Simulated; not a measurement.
# FH$_{6}$N$_{3}$Si (SMILES N[Si](N)(N)F): what the fields show

```
atom    x (Å)    y (Å)    z (Å)
   N  -1.4798  -0.6609  -0.0040
  Si  -0.0842   0.3076  -0.0105
   N   0.8071   0.0587   1.4131
   N   0.8666  -0.0300  -1.3766
   F  -0.5285   1.8514  -0.0742
   H  -2.3243  -0.4025   0.4762
   H  -1.6397  -1.3214  -0.7437
   H   0.4988  -0.6112   2.0951
   H   1.4418   0.7395   1.7922
   H   0.7040   0.3875  -2.2764
   H   1.8036  -0.3758  -1.2704
```

Geometry: PBE0-D4/def2-TZVP.

These are results of an electronic-structure code, RKS PBE0-D4/def2-TZVPP, not measurements.

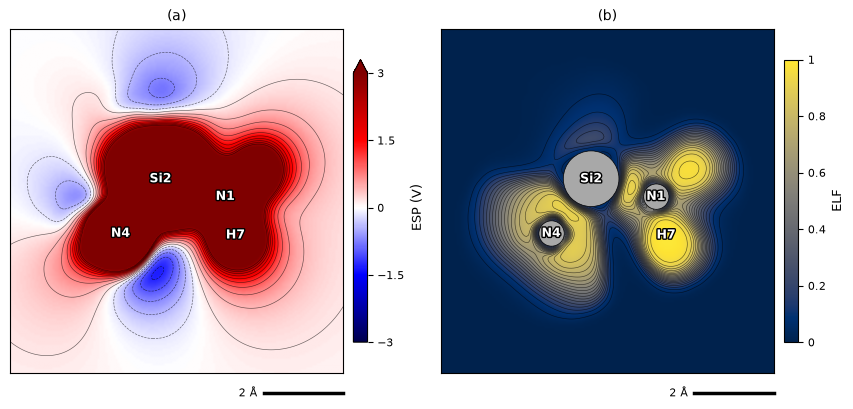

Figure 1. (a) molecular electrostatic potential; (b) electron localisation function on the plane of atoms Si2, N1 and H7. Grey discs cover the atomic cores in the ELF map.

What does the map show?

The section cuts through N, Si and H sites. Si–N (1.70 Å): the ELF peaks at about 0.90 between the atoms, as expected for a shared but strongly polarised pair. N–H (1.00 Å): the ELF climbs to about 1 towards the hydrogen, as it does in any bond to H: a covalent bond by its length. The ELF also peaks beside N4, away from the bonds: lone-pair regions. In this plane, outside the dense part of the molecule, the potential is most negative (−1.3 V) near N1 and N4.

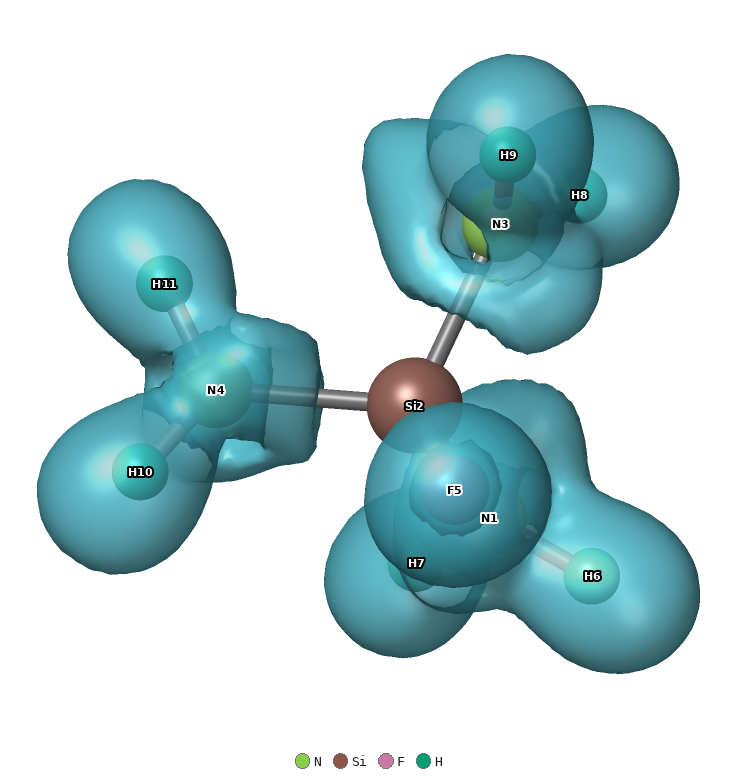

Figure 2. Isosurface of the electron localisation function at 0.75 (cyan), seen at a tilt. Core shells and regions of very low density are left out.

Describe the localisation domains.

The ELF exceeds this value in one region wrapped around F (its lone pairs, merged into a ring or cap) and three joined regions spread over several atoms (H, N), in which their bonds and any lone pairs are merged.


Si–F (1.61 Å): the ELF peaks at about 0.85 in the valence shell of F, 0.6 Å from its nucleus, and is about 0.60 at the midpoint.

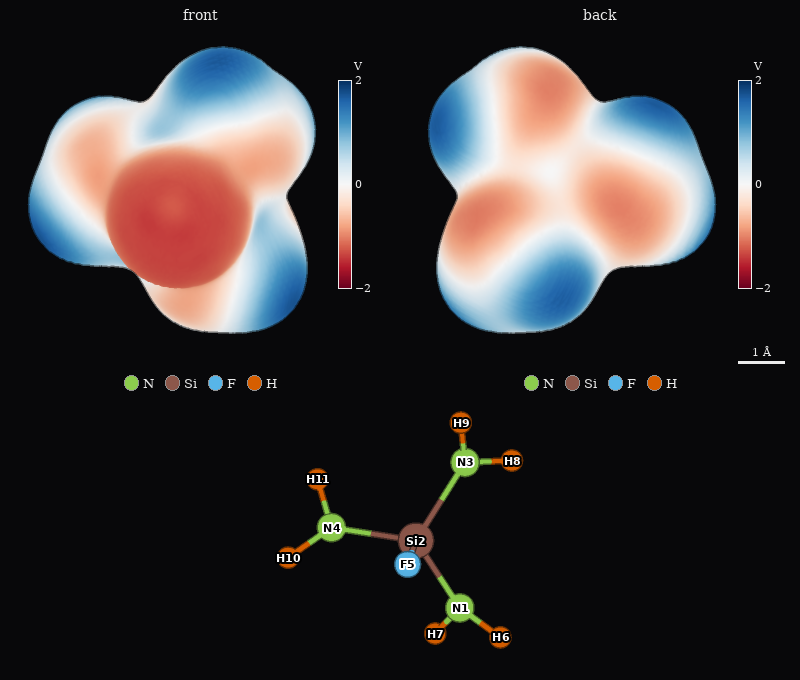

Figure 3. The electrostatic potential painted on the density surface at 0.002 e/bohr³, seen from the front and from behind; the colour scale runs from red (negative) to blue (positive). The bare structure is drawn below in the same view.

Describe the electrostatic potential map.

The most negative region (about −1.4 V) lies over F5, the most positive (about +1.7 V) over the H atoms.

A run of the PBE0-D4/def2-TZVPP single point behind this (11 atoms in its input) took 4.6 s on 4 threads of Arm Neoverse N1. The command was `dft run in.yaml --threads 4 --pin off --events-out ev --progress --plain --max-ram 10444MiB`. The host was shared with other jobs. The program was a development build.
